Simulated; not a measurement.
**From PBE to G0W0: HfS2/HfS2 (1T multilayer)**

Aim: the quasiparticle gap of HfS2/HfS2 (1T multilayer), starting from PBE.

Method: PBE, then G0W0 on it, plane waves, PAW.

### 1. The structure

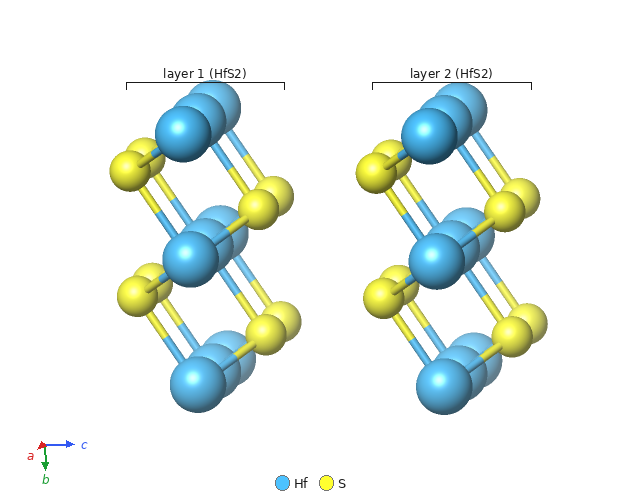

Start, viewed from the side, with the c axis across the page; hafnium blue, sulfur yellow. 2×2×1 cells are drawn. Some periodic images of atoms are drawn too.

The cell holds 6 atoms: 2 Hf and 4 S. Cell: a = 3.640 Å, b = 3.640 Å, c = 44.800 Å, α = 90.0°, β = 90.0°, γ = 120.0°. Regions: layer 1 (HfS2), 3 atoms (1 Hf and 2 S); layer 2 (HfS2), 3 atoms (1 Hf and 2 S). Vacuum lies along c.

The start is a generated structure, not a measured one. At the settings of the band run the largest force is still 0.09 eV/Å. Spin-orbit coupling is left out unless a step names it. The Coulomb interaction is cut off across the vacuum.

### 2. Relaxing the structure

The structure is relaxed first.

This step: DFT, PBE-D3(BJ), plane waves, PAW; PAW set soft_1.

input.yaml

```yaml
crystal:
  lattice:
    - [3.64, 0.0, 0.0]
    - [-1.82, 3.1523324698, 0.0]
    - [0.0, 0.0, 44.8]
  atoms:
    - { symbol: Hf, position: [0.0, 0.0, 0.4341517857] }
    - { symbol: S, position: [0.3333333333, 0.6666666667, 0.4665178572] }
    - { symbol: S, position: [0.6666666667, 0.3333333333, 0.4017857142] }
    - { symbol: Hf, position: [0.0, 0.0, 0.5658482143] }
    - { symbol: S, position: [0.3333333333, 0.6666666667, 0.5982142858] }
    - { symbol: S, position: [0.6666666667, 0.3333333333, 0.5334821428] }
  periodic: [true, true, false]
kpoints:
  mp_grid: { grid: [6, 6, 1] }
hamiltonian:
  xc: pbe
  dispersion: d3bj
  pseudopotentials: { kind: paw, paw: { folder: soft_1 } }
scf:
  occupations: { method: fermi_dirac, width: 0.02 }
relax:
  f_tol: 0.01
  max_steps: 100
  cell: {}
```

Run with:

```console
> dft run input.yaml --threads 3 --pin off --max-ram 92160MiB --backend cuda --events-out ev --progress --plain --runs-dir out --devices 1 --max-vram 13GiB
```

Numbers of over 12 decimals in the logs are rounded to 6 here.

The program printed:

```text
GPUs: using 1 of 1 available (devices: 1).
Engine: dft, x86_64-unknown-linux-gnu
Pseudopotentials: kind: paw
Pseudopotential: Hf, paw, valence charge 26, recommended cutoff 420 eV (normal), soft_1/Hf.paw
Pseudopotential: S, paw, valence charge 6, recommended cutoff 420 eV (normal), soft_1/S.paw
Functional definition: PBE
  parameter kappa = 0.804
  parameter beta = 0.066725
  exchange = pbe_x(kappa = kappa, mu = beta*pi^2/3)
  correlation = pbe_c(beta = beta)
device memory: the entry about to start is reckoned to put 4.6 GiB on a device that reports 50.1 GiB free (of which the cap on the GPU budget leaves the run 13.0 GiB)
GPU FFT provider: cuFFT
GPU libraries: cuBLAS 13.8.2, cuFFT 12.4.0, cuSOLVER 12.3.4
Crystal: 6 atoms, lattice volume = 514.057 Å³
Basis set: ecut = 420 eV, 9893 PW (Γ), exchange–correlation on 50×50×600 points (8 copies of the dense FFT grid, shifted against one another)
Bands: 46, of which v1, the nominal top of the filled ones, is band 38 counted from 1 (37 counted from 0)
Symmetry: 12 space group operations
Space group: P-3m1 (ITA 164), of the structure as read, at distance tolerance 8.0e-5 Å
k-points: 7 of 36
Non-local potential: Hf, projectors of the file, l = 0: 3, l = 1: 2, l = 2: 2, l = 3: 3
Non-local potential: S, projectors of the file, l = 0: 2, l = 1: 2, l = 2: 1
PAW form: soft (Blöchl's): semilocal exchange-correlation on the pseudo side does not see the compensation charge
PAW one-centre angular grid: Hf, 590 points (default); XC on 64 Gauss nodes
PAW one-centre angular grid: S, 110 points (default); XC on 64 Gauss nodes
Initial density: superposition of atomic densities (neutral atoms: chi_scale 0, normalization atom)
Initial wavefunctions: pseudopotential atomic-orbital guess
GPU buffer pool allocated for 187500 grid points (all kernels)
GPU transforms: local potential and band sums: pruned to the plane-wave sphere, on 25×25×300
Functional: x = pbe(κ = 0.804, μ = 0.219515), c = pbe(β = 0.066725)
SCF iter   1: F=—  HF=-35065.490475 eV  |F-HF|=—  |Δ(HF+E_count)|=         —  Δρ=2.73e-2  dr2=6.25e0  ethr=3.10e-3  ⟨swp⟩=16.4  Hψ=2105  notcnv=0
preconditioner: auto → Resta (q_TF=auto, 1.984 Å⁻¹)  ε∞=2.2  [insulator: Δε(μ)=2.195 eV  Ē_g=11.534 eV  σ=0.020 eV  W_gap=1.00  n_scr=28 (ndim 8)  ℏωp=12.7 eV  f_vac=0.724  D(μ)=0.00/eV (n_scr^D=0)  ε∞_Penn≈2.2  vacuum switching on, ρ_ref=9.6e-3 e/Å³]
SCF iter   2: F=—  HF=-35063.804948 eV  |F-HF|=—  |Δ(HF+E_count)|=    1.69e0  Δρ=1.07e-2  dr2=7.13e-1  ethr=3.10e-3  ⟨swp⟩=4.6  Hψ=815  notcnv=0  defer=16
SCF iter   3: F=—  HF=-35063.691906 eV  |F-HF|=—  |Δ(HF+E_count)|=   1.13e-1  Δρ=5.48e-3  dr2=1.48e-1  ethr=9.38e-4  ⟨swp⟩=4.0  Hψ=705  notcnv=0  defer=16
SCF iter   4: F=—  HF=-35063.682472 eV  |F-HF|=—  |Δ(HF+E_count)|=   9.43e-3  Δρ=2.33e-3  dr2=1.59e-2  ethr=1.95e-4  ⟨swp⟩=4.3  Hψ=825  notcnv=0  defer=16
SCF iter   5: F=—  HF=-35063.686565 eV  |F-HF|=—  |Δ(HF+E_count)|=   4.09e-3  Δρ=3.28e-4  dr2=8.10e-4  ethr=2.10e-5  ⟨swp⟩=2.1  Hψ=604  notcnv=0  defer=16
SCF iter   6: F=—  HF=-35063.686007 eV  |F-HF|=—  |Δ(HF+E_count)|=   5.58e-4  Δρ=1.56e-4  dr2=3.47e-4  ethr=1.07e-6  ⟨swp⟩=3.1  Hψ=794  notcnv=0  defer=16
SCF iter   7: F=—  HF=-35063.686115 eV  |F-HF|=—  |Δ(HF+E_count)|=   1.08e-4  Δρ=9.28e-5  dr2=1.70e-4  ethr=4.56e-7  ⟨swp⟩=3.0  Hψ=466  notcnv=0  defer=16
SCF iter   8: F=—  HF=-35063.686187 eV  |F-HF|=—  |Δ(HF+E_count)|=   7.26e-5  Δρ=4.02e-5  dr2=3.04e-5  ethr=2.23e-7  ⟨swp⟩=2.6  Hψ=504  notcnv=0  defer=16
SCF iter   9: F=—  HF=-35063.686350 eV  |F-HF|=—  |Δ(HF+E_count)|=   1.62e-4  Δρ=1.97e-5  dr2=2.44e-6  ethr=4.01e-8  ⟨swp⟩=2.4  Hψ=573  notcnv=0  defer=16
SCF iter  10: F=—  HF=-35063.686351 eV  |F-HF|=—  |Δ(HF+E_count)|=   1.10e-6  Δρ=1.46e-5  dr2=9.83e-7  ethr=3.21e-9  ⟨swp⟩=3.1  Hψ=733  notcnv=0  defer=16
SCF iter  11: F=-35063.686350 eV  HF=-35063.686350 eV  |F-HF|=8.92e-8  |Δ(HF+E_count)|=   4.23e-7  Δρ=5.13e-6  dr2=9.30e-8  ethr=1.32e-10  ⟨swp⟩=5.9  Hψ=1969  notcnv=0
SCF 1 converged in 11 iterations: F = -35063.686350 eV  dr2 = 9.30e-8
  greatest PAW one-centre occupation: 0.999 electrons in one spin orbital (limit 2), on the Hf atom at site 3 (counted from 0), in its partial waves of l = 0
relax step   1: F+E_penalty+E_count = -35063.68635028 eV  Δ(F+E_penalty+E_count) = +0.000e0 eV  max|allowed force component| = 6.925e-2 eV/Å  Δτ_max = 0.0000 Å  P = -1.606 N/m  Ω = 514.057 Å³  fix = [c, alpha, beta]  reactions: c -0.000 N/m  (11 SCF iters, dr2 threshold 1.00e-7 eV, accepted)
[...]
relax step   2: F+E_penalty+E_count = -35063.67766620 eV  Δ(F+E_penalty+E_count) = +8.684e-3 eV  max|allowed force component| = 1.487e-1 eV/Å  Δτ_max = 0.1775 Å  P = +0.428 N/m  Ω = 504.736 Å³  energy of the carried Pulay correction = +4.940e-4 eV  fix = [c, alpha, beta]  (9 SCF iters, dr2 threshold 6.00e-7 eV, rejected (line search))
[...]
relax step   3: F+E_penalty+E_count = -35063.68934830 eV  Δ(F+E_penalty+E_count) = -2.998e-3 eV  max|allowed force component| = 1.958e-1 eV/Å  Δτ_max = 0.0166 Å  P = +1.433 N/m  Ω = 503.754 Å³  energy of the carried Pulay correction = +5.467e-4 eV  fix = [c, alpha, beta]  reactions: c +0.000 N/m  (13 SCF iters, accepted)
[...]
relax step   4: F+E_penalty+E_count = -35063.69679232 eV  Δ(F+E_penalty+E_count) = -7.444e-3 eV  max|allowed force component| = 5.399e-3 eV/Å  Δτ_max = 0.0384 Å  P = +0.005 N/m  Ω = 507.265 Å³  energy of the carried Pulay correction = +3.591e-4 eV  fix = [c, alpha, beta]  reactions: c +0.000 N/m  (7 SCF iters, dr2 threshold 6.00e-7 eV, accepted)
[...]
relax step   5: F+E_penalty+E_count = -35063.69691541 eV  Δ(F+E_penalty+E_count) = -1.231e-4 eV  max|allowed force component| = 9.448e-4 eV/Å  Δτ_max = 0.0123 Å  P = -0.016 N/m  Ω = 507.474 Å³  energy of the carried Pulay correction = +3.480e-4 eV  fix = [c, alpha, beta]  reactions: c -0.000 N/m  (11 SCF iters, accepted)
[...]
relax step   6: F+E_penalty+E_count = -35063.69655978 eV  Δ(F+E_penalty+E_count) = +3.556e-4 eV  max|allowed force component| = 7.864e-4 eV/Å  Δτ_max = 0.0000 Å  P = -0.018 N/m  Ω = 507.474 Å³  fix = [c, alpha, beta]  reactions: c -0.000 N/m  stress off target by 1.81e-2 N/m on what of the cell is left free  SCF on the basis re-selected at this cell (its energy is not comparable with the rows above)  (9 SCF iters)
basis re-selected at this cell: Δ(F+E_penalty+E_count) = +3.556e-4 eV, ΔP = -0.002 N/m vs the last step (what re-selecting the basis moved, of the pressure what is left beyond the Pulay correction that the steps carried, after the strain that the cell walked since its last selection, with what the two solves' SCF thresholds leave and, on support functions, any second-order correction that the steps lacked; it is no m [...]
SCF converged after 9 iterations
Free energy (F): -35063.696560 eV
Harris-Foulkes:  -35063.696560 eV  (|F-HF|=8.00e-11)
Internal energy: -35063.696560 eV  (E = F + TS)
E sigma→0 (E₀):  -35063.696560 eV
Fermi energy:    -5.755080 eV
--- Per-component energies (eV) ---
  E_band       = -1580.698209
  E_kinetic    = 1232.901724
  E_local      = -373213.446955  (includes V_loc(G=0)·N_el)
  E_nonlocal   = 260.162893
  E_hartree    = 185568.444951
  E_xc         = -888.015681
  E_vxc        = -839.398393  (∫ρ·V_xc dr)
  E_paw        = -17829.691364  (= ΣΔE_a)
  E_vpaw       = -157.808239  (= ΣTr[D̂ρ^β])
  E_aug_tail   = 0.000165  (compensation charges beyond the density's cutoff)
  E_ewald      = 169807.631985
  E_disp       = -1.684277  (pairwise vdW)
  E_smearing   = -0.000000  (= −TS)
  E_closure    = -0.000000  (closes the sum)
  Σ components = -35063.696560   (vs F -35063.696560, Δ=0.00e0)
--- Forces (eV/Å), atoms counted from 1 ---
  atom   1  Hf    -0.00000000     0.00000000     0.00049431
  atom   2  S      0.00000000     0.00000000    -0.00078642
  atom   3  S      0.00000000    -0.00000000     0.00038533
  atom   4  Hf     0.00000000    -0.00000000    -0.00049431
  atom   5  S      0.00000000     0.00000000    -0.00038533
  atom   6  S      0.00000000    -0.00000000     0.00078642
  max |Σ_I F_I| component: 1.85e-17 eV/Å
--- 2D stress c σ (N/m, compression-positive) ---
       -0.018081       0.000000      -0.000000
        0.000000      -0.018081      -0.000000
       -0.000000      -0.000000      -0.000000
  P = ½ c Tr σ = -0.0181 N/m
--- Band table (eV; the first three rows and the last of 7) ---
  k-point 0: bands = [... 34 lower, -6.4060, -6.4060, -6.3206, -6.3206, -4.3107, -4.3107, -4.2834, -4.2834, ... 4 higher]
  k-point 1: bands = [... 34 lower, -7.0803, -7.0085, -6.8931, -6.5506, -4.4491, -4.4262, -3.5250, -3.5141, ... 4 higher]
  k-point 2: bands = [... 34 lower, -7.5052, -7.4747, -7.3372, -7.0428, -4.9864, -4.9189, -2.6256, -2.5732, ... 4 higher]
  k-point 6: bands = [... 34 lower, -8.3466, -8.1518, -8.1518, -8.0210, -3.5916, -3.4826, -2.8496, -2.8496, ... 4 higher]
--- Relaxed structure (5 steps of the walk, 4 accepted, 1 SCFs on fresh bases) ---
  F+E_penalty+E_count = -35063.69655978 eV   max|allowed force component| = 7.864e-4 eV/Å   (the final SCF, on the basis selected at the relaxed cell)
  cell:  # Å, volume = 507.4738 Å³
    - [3.616617, 0, 0]
    - [-1.808308, 3.132082, 0]
    - [0, 0, 44.8]
  atoms:
    - { symbol: Hf, position: [3.4214353675993547e-19, 6.842870735198735e-19, 0.435453] }
    - { symbol: S, position: [0.333333, 0.666667, 0.467866] }
    - { symbol: S, position: [0.666667, 0.333333, 0.402975] }
    - { symbol: Hf, position: [-3.421435367599381e-19, -6.842870735198731e-19, 0.564547] }
    - { symbol: S, position: [0.333333, 0.666667, 0.597025] }
    - { symbol: S, position: [0.666667, 0.333333, 0.532134] }
```

Run time: 16 s. Hardware: 1 × NVIDIA H100 80GB HBM3 (shared by 6 runs) with 3 threads of AMD EPYC 7R13 (Zen 3), shared host; peak memory 1 GiB.

Step by step:

```csv
step,energy less that of the first step (eV),largest force component (eV/Å),volume (Å³)
1,0.0000,0.0693,514.06
2,0.0087,0.1487,504.74
3,-0.0030,0.1958,503.75
4,-0.0104,0.0054,507.26
5,-0.0106,0.0009,507.47
6*,-0.0102,0.0008,507.47
```

Relaxation steps marked * repeat the geometry before them on a plane-wave basis chosen anew for their cell, so energy and pressure can jump there. Relaxation step 2 was tried and not accepted.

The run keeps the 12 symmetry operations that it works with, so distortions that break them were not tested.

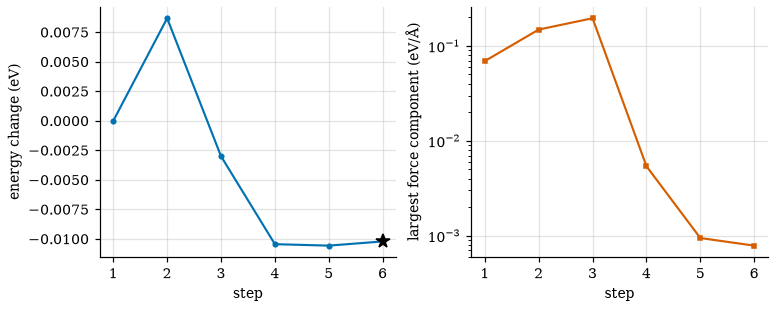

Energy and largest force along the relaxation. Stars mark steps on a basis chosen anew.

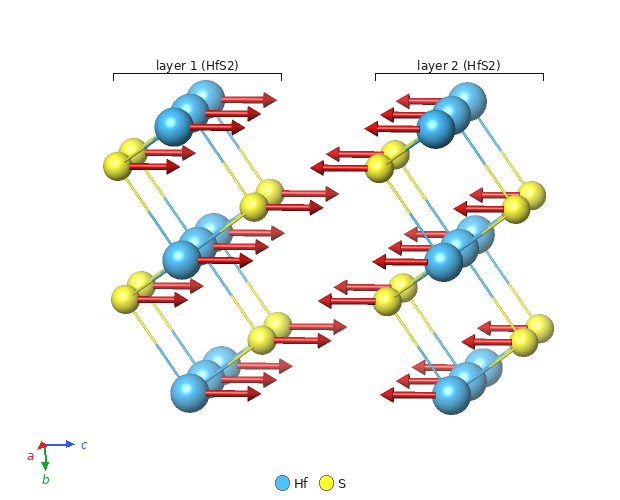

Displacements in the relaxation, exaggerated, measured against the changing cell; the longest in the cell stands for 0.06 Å. 2×2×1 cells are drawn. Some periodic images of atoms are drawn too.

```csv
cell as run,before,after,change
a (Å),3.640,3.617,-0.6 %
b (Å),3.640,3.617,-0.6 %
```

The atoms that moved most (Å, along periodic axes as changes of fractional coordinates times the final cell, across vacuum about the mean position):

```csv
atom,dx,dy,dz,length
S6,0.000,0.000,-0.060,0.060
S2,0.000,0.000,0.060,0.060
Hf4,0.000,0.000,-0.058,0.058
Hf1,0.000,0.000,0.058,0.058
S3,0.000,0.000,0.053,0.053
S5,0.000,0.000,-0.053,0.053
```

Final coordinates:

```xyz
6
Lattice="3.6166 0.0000 0.0000 -1.8083 3.1321 0.0000 0.0000 0.0000 44.8000" Properties=species:S:1:pos:R:3
Hf    0.0000    0.0000   19.5083
S     0.0000    2.0881   20.9604
S     1.8083    1.0440   18.0533
Hf    0.0000    0.0000   25.2917
S     0.0000    2.0881   26.7467
S     1.8083    1.0440   23.8396
```

The program's warnings for this run: band table not solved further.

### 3. Bands along the symmetry lines

Levels along a band path and on the mesh show where this functional puts the band edges.

This step: DFT, PBE, plane waves, PAW; PAW set soft_1.

The cell differs from the one that the last finished run ended in (c 44.800 → 40.600 Å).

input.yaml

```yaml
crystal:
  lattice:
    - [3.616616676, 0.0, 0.0]
    - [-1.808308338, 3.1320819172, 0.0]
    - [0.0, 0.0, 40.6]
  atoms:
    - { symbol: Hf, position: [0.0, 0.0, 0.4287755738] }
    - { symbol: S, position: [0.3333333333, 0.6666666667, 0.4645419656] }
    - { symbol: S, position: [0.6666666667, 0.3333333333, 0.3929381299] }
    - { symbol: Hf, position: [0.0, 0.0, 0.5712244262] }
    - { symbol: S, position: [0.3333333333, 0.6666666667, 0.6070618701] }
    - { symbol: S, position: [0.6666666667, 0.3333333333, 0.5354580344] }
  periodic: [true, true, false]
kpoints:
  mp_grid: { grid: [6, 6, 1] }
  band_path:
    path:
      - [0, 0, 0]
      - [0.5, 0, 0]
      - [0.3333333333333, 0.3333333333333, 0]
      - [0, 0, 0]
    npoints: 10
hamiltonian:
  xc: pbe
  pseudopotentials: { kind: paw, paw: { folder: soft_1 } }
scf:
  occupations: { method: fermi_dirac, width: 0.02 }
  n_extra_bands: 6
output:
  eigenvalues: true
  forces: true
  stress: true
  write_density: true
  write_potential: true
  elf: true
  volumetric_format: npy
```

The program printed:

```text
[...]
GPUs: using 1 of 1 available (devices: 1).
[...]
GPU FFT provider: cuFFT
GPU libraries: cuBLAS 13.8.2, cuFFT 12.4.0, cuSOLVER 12.3.4
Crystal: 6 atoms, lattice volume = 459.898 Å³
Basis set: ecut = 420 eV, 8871 PW (Γ), exchange–correlation on 50×50×576 points (8 copies of the dense FFT grid, shifted against one another)
Bands: 44, of which v1, the nominal top of the filled ones, is band 38 counted from 1 (37 counted from 0)
Symmetry: 12 space group operations
[...]
k-points: 7 of 36
[...]
GPU buffer pool allocated for 180000 grid points (all kernels)
[...]
SCF iter   1: F=—  HF=-35063.767754 eV  |F-HF|=—  |Δ(HF+E_count)|=         —  Δρ=2.86e-2  dr2=6.04e0  ethr=3.10e-3  ⟨swp⟩=18.0  Hψ=2050  notcnv=0
[...]
SCF iter  10: F=-35062.012289 eV  HF=-35062.012289 eV  |F-HF|=1.24e-10  |Δ(HF+E_count)|=   5.64e-7  Δρ=2.54e-6  dr2=3.34e-8  ethr=1.32e-10  ⟨swp⟩=29.7  Hψ=4197  notcnv=0
SCF 1 converged in 10 iterations: F = -35062.012289 eV  dr2 = 3.34e-8
  Residual-converged pass: ⟨swp⟩=1.0  Hψ=336  notcnv=0  max |occ|·‖R‖ = 7.0e-9 eV (tolerance 1.0e-8 eV)  dr2=3.34e-8  dr2_onsite=2.91e-8  max |Δocc| = 2.8e-23
[...]
NSCF: frozen V_eff on 31 k-points
SCF converged after 10 iterations
Free energy (F): -35062.012289 eV
[...]
Internal energy: -35062.012289 eV  (E = F + TS)
E sigma→0 (E₀):  -35062.012289 eV
Fermi energy:    -5.755256 eV
[...]
--- Forces (eV/Å), atoms counted from 1 ---
  atom   1  Hf    -0.00000000    -0.00000000    -0.07564659
  atom   2  S     -0.00000000    -0.00000000    -0.02875365
  atom   3  S      0.00000000     0.00000000    -0.08633624
  atom   4  Hf     0.00000000     0.00000000     0.07564659
  atom   5  S      0.00000000    -0.00000000     0.08633624
  atom   6  S      0.00000000     0.00000000     0.02875365
  max |Σ_I F_I| component: 2.08e-17 eV/Å
--- 2D stress c σ (N/m, compression-positive) ---
        2.558859      -0.000000       0.000000
       -0.000000       2.558859       0.000000
        0.000000       0.000000       0.000000
  P = ½ c Tr σ = 2.5589 N/m
--- Band table (eV; the first three rows and the last of 7) ---
  k-point 0: bands = [... 34 lower, -6.4062, -6.4062, -6.3208, -6.3208, -4.3109, -4.3109, -4.2836, -4.2836, ... 2 higher]
  k-point 1: bands = [... 34 lower, -7.0805, -7.0087, -6.8933, -6.5508, -4.4493, -4.4264, -3.5252, -3.5143, ... 2 higher]
  k-point 2: bands = [... 34 lower, -7.5054, -7.4749, -7.3374, -7.0430, -4.9866, -4.9191, -2.6258, -2.5734, ... 2 higher]
  k-point 6: bands = [... 34 lower, -8.3467, -8.1519, -8.1519, -8.0211, -3.5918, -3.4828, -2.8498, -2.8498, ... 2 higher]
```

It took 6.2 s on 1 × NVIDIA H100 80GB HBM3 (shared by 6 runs) with 3 threads; peak memory 1.1 GiB; 9.7 s of CPU time.

Reading the cycles: dr2 is the Hartree energy of the density residual (eV), the measure of convergence; HF is the Harris–Foulkes estimate of the energy, which meets the free energy F at convergence.

This step gave:

```
filled bands                    : 38
gap                             : 1.139 eV
valence top at                  : Γ
conduction bottom at            : M
least direct gap                : 2.001 eV
cell height                     : 40.60 Å
thickness between outer atoms   : 8.693 Å
ionisation potential (top face) : 6.321 eV
electron affinity (top face)    : 5.181 eV
```

Over mesh and path the gap is 1.139 eV, from k = Γ to k = (0.500, 0.000, 0.000). The least direct gap found is 2.001 eV, at k = (0.250, 0.000, 0.000).

Electronic bands along the path, in eV, zero at the top of the highest nominally filled band:

```csv
point,band 35,band 36,band 37,band 38,band 39,band 40,band 41,band 42
Γ,-0.09,-0.09,0.00,0.00,2.01,2.01,2.04,2.04
M,-1.64,-1.17,-1.05,-1.02,1.14,1.21,4.13,4.14
K,-2.03,-1.83,-1.83,-1.70,2.73,2.84,3.47,3.47
Γ,-0.09,-0.09,0.00,0.00,2.01,2.01,2.04,2.04
```

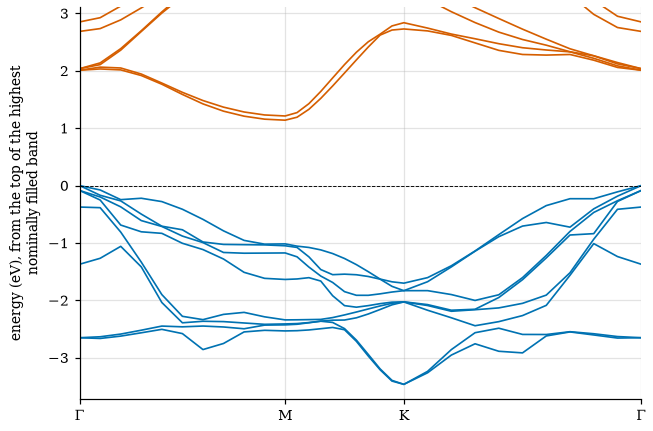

Electronic bands along the path; lines of filled and empty bands in two colours.

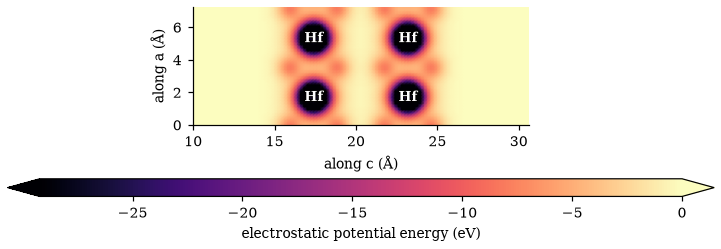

Electrostatic potential energy in the ca plane at fractional y = 0.000, with atoms of Hf within 0.2 Å of it. With pseudopotentials it is smooth inside the atoms' cores, unlike the true potential. The map starts off the cell's origin, so that atoms lie inside it. The far vacuum is left out of the map.

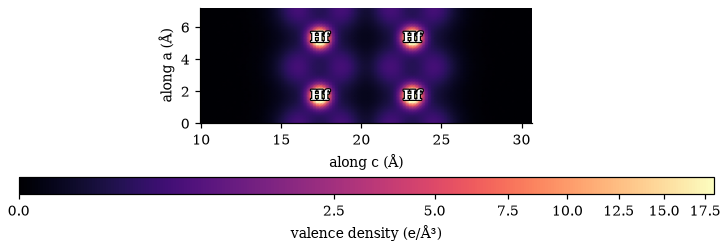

Valence density in the ca plane at fractional y = 0.000, with atoms of Hf within 0.2 Å of it. It is the smooth field of the valence electrons, not physical close to the nuclei. The map starts off the cell's origin, so that atoms lie inside it. The colour scale is stretched toward low values. The far vacuum is left out of the map.

[end of part 1 of 2]

[Paths, hosts, dates, memory and timing lines, banners, echoed tables and standing remarks are left out of the program output.]

[Logs are printed without paths, hosts, clocks, repeated set-up lines and the standing remarks that a program may print on its own settings, such as how far it seeks lower states.]

[Runs of the session that timed out or met a known fault of the program may be left out.]

[Cells called generated may have been cut or substituted from an entry of the Crystallography Open Database or the Materials Project.]

[Hosts, paths, dates, database ids (printed as entryN), source tags and the programs' standing remarks are cut or masked in the printed files.]
